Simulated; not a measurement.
# CH₂FGaS (SMILES FC[S][Ga]): what the fields show

Input

```
crystal:
  periodic: [false, false, false]
  atoms:
    - symbol: C
      position_ang: [-0.914879, -1.406180, -0.537191]
    - symbol: F
      position_ang: [-2.026931, -0.581110, -0.796545]
    - symbol: Ga
      position_ang: [-0.572409, 1.548571, -1.106932]
    - symbol: S
      position_ang: [0.624889, -0.447092, -0.603267]
    - symbol: H
      position_ang: [-1.063132, -1.843792, 0.461393]
    - symbol: H
      position_ang: [-0.916817, -2.199947, -1.299156]
basis:
  gaussian:
    orbitals: def2-TZVPD
hamiltonian:
  xc: pbe0
output: {forces: true, orbitals: {seedname: orbitals}}
```

Command:

```sh
dft run input.yaml --threads 2 --pin off --max-ram 4350MiB --events-out events.jsonl --progress --plain --runs-dir runs
```

Geometry: B3LYP-D3(BJ)/def2-SVP.

Level of theory: isolated molecule in a Gaussian basis; Kohn-Sham density functional theory, functional PBE0.

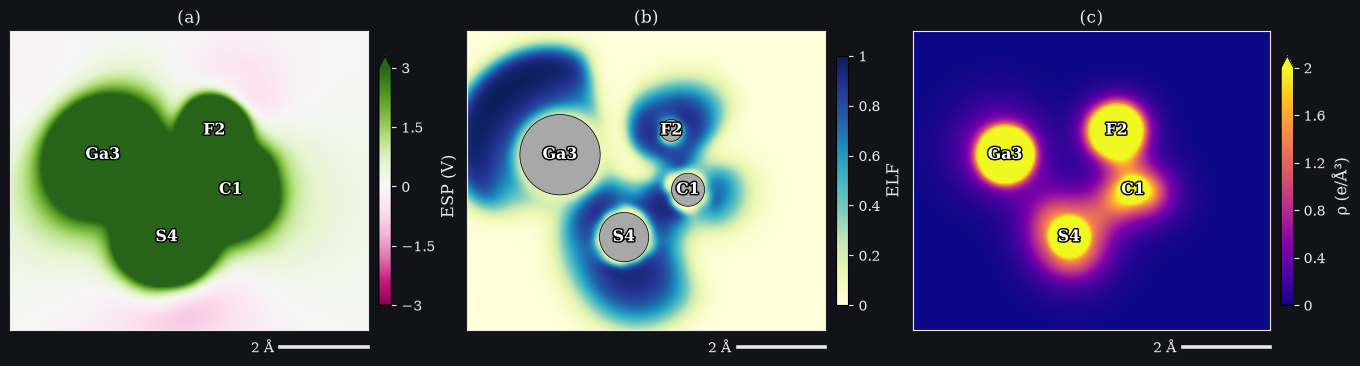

Figure 1. (a) molecular electrostatic potential; (b) ELF; (c) total electron density on the plane of atoms F2, C1 and S4. Grey discs cover the atomic cores in the ELF map.

Question: Interpret the plot.

Answer: The section cuts through C, F, Ga and S sites. C–F (1.41 Å): the density is about 1.9 e/Å³ at the midpoint, with its minimum of 1.5 e/Å³ about 0.5 Å from C; the ELF peaks at about 0.80 between the atoms, as expected for a polar covalent bond. C–S (1.82 Å): the density is about 1.2 e/Å³ at the midpoint; the ELF peaks at about 0.90 between the atoms; localised, covalent bonding. Ga–S (2.38 Å): the density is about 0.52 e/Å³ at the midpoint; the ELF peaks at about 0.85 in the valence shell of S, 0.9 Å from its nucleus, and is about 0.65 at the midpoint. The ELF also peaks beside S4 and F2, away from the bonds: lone-pair regions. In this plane, outside the dense part of the molecule, the potential is most negative (−0.9 V) near S4.

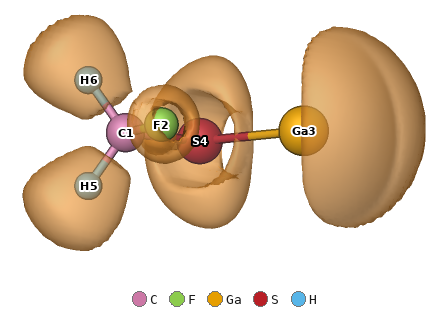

Figure 2. Isosurface of the ELF at 0.85 (orange), seen from one side. Core shells and regions of very low density are left out.

Question: Identify the bonds, lone pairs and shells in this picture.

Answer: The ELF exceeds this value in one region between bonded C–S atoms (shared pairs), two regions around hydrogen nuclei, one lobe on Ga, pointing away from the bonds (lone pairs), one region wrapped around F (its valence shell) and one region wrapped around S (its valence shell).

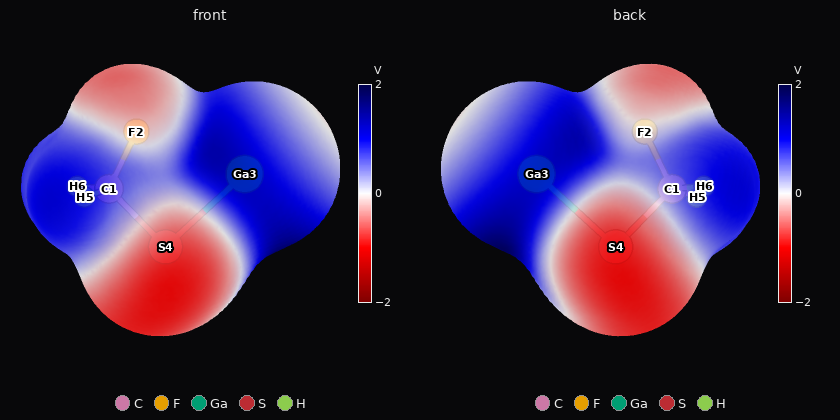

Figure 3. The electrostatic potential painted on the density surface at 0.002 e/bohr³, seen from the front and from behind; red is negative and blue positive.

Question: Describe the electrostatic potential map.

Answer: The most negative region (about −1.0 V) lies over S4, the most positive (about +1.8 V) over Ga3.

Question: What dipole moment does the calculation give?

Answer: Its dipole moment is 0.82 D.

Cost: the run behind this (6 atoms in its input) took 6.9 s of wall time on 2 threads of Arm Neoverse V1. The host was shared with other jobs. The program was a development build.
